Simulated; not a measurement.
**A small benchmark: atomisation enthalpy at 298 K**

7 molecules holding an element past argon; the atomisation enthalpy at 298 K in kJ/mol, computed less measured. Shapes, held fixed at every level: PBE0-D4/def2-TZVP. Thermal terms are harmonic and unscaled (PBE0-D4/def2-TZVP); the spin-orbit lowering of the free atoms is taken from their spectra. Programs: an electronic-structure code. Measured values: Active Thermochemical Tables, CRC Handbook of Chemistry and Physics, NIST-JANAF tables.

Levels: A = HF/def2-SVP; B = PBE/def2-SVP; C = wB97X/def2-SVP.

```
                      molecule  from tabulated heats     A     B    C
         BI3 (boron triiodide)                   819  -285   +92  +15
       SiH2Br2 (dibromosilane)                  1300  -357   -28  -29
       CBrF3 (bromofluoroform)                  1719  -642  +170  +39
            CH2I2 (SMILES ICI)                  1247  -457   +22  -36
CHBr2Cl (chlorodibromomethane)                  1283  -522   +51  -37
          C2H3I (vinyl iodide)                  2064  -595   +52  -22
            C2H5I (iodoethane)                  2638  -691   +35  -15
```

Question: Sum up the errors.

Answer: 
```csv
level,kind,mean error,mean absolute error,worst case
HF/def2-SVP,Hartree–Fock,-507.0,507.0,C2H5I
PBE/def2-SVP,GGA,+56.3,64.3,CBrF3
wB97X/def2-SVP,range-separated hybrid,-12.1,27.6,CBrF3
```

On this set wB97X/def2-SVP has the smallest mean absolute error and HF/def2-SVP the largest. HF/def2-SVP is too low in 7 of 7; PBE/def2-SVP is too high in 6 of 7. The molecules' own spin-orbit lowering is left out, so errors for iodides read a little too negative. Heats of the atoms come from ATcT where it has them, that of boron, 570 kJ/mol, from recent work. The tabulated values of BI3, SiH2Br2, CH2I2 are in doubt (older tables, estimates, or at odds with other calculations) and kept here. Over the 4 molecules whose values aren't doubted the mean absolute errors are A 612.5; B 77.0; C 28.2. A functional in a double-zeta set wins here by errors that cancel. For HF/def2-SVP the error tends to grow with the atomisation enthalpy. Hartree–Fock lacks correlation and underbinds. For atoms past krypton def2 sets carry core potentials with scalar relativity. Relativity is left out for Br. The set is small.

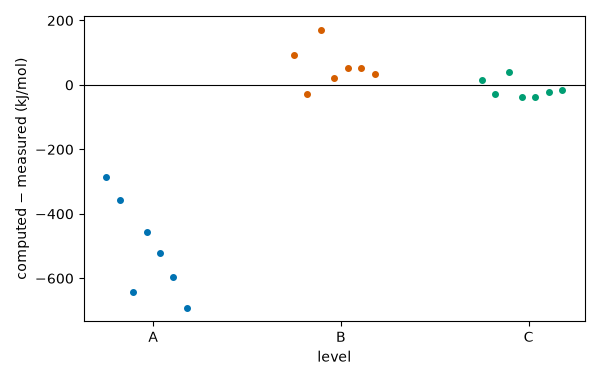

Errors of each level, one point a molecule.

Cost: 88 timed runs behind this took 0.1 s to 3.9 min of wall time each (median 5.4 s), on 1 to 4 threads of various Arm Neoverse and Intel Xeon processors (where recorded). Launch command of the longest: `dft run in.yaml --threads 1 --pin off --max-ram 3480MiB --events-out events.jsonl --progress --plain --runs-dir runs`. Some hosts were shared, and the program was a development build.
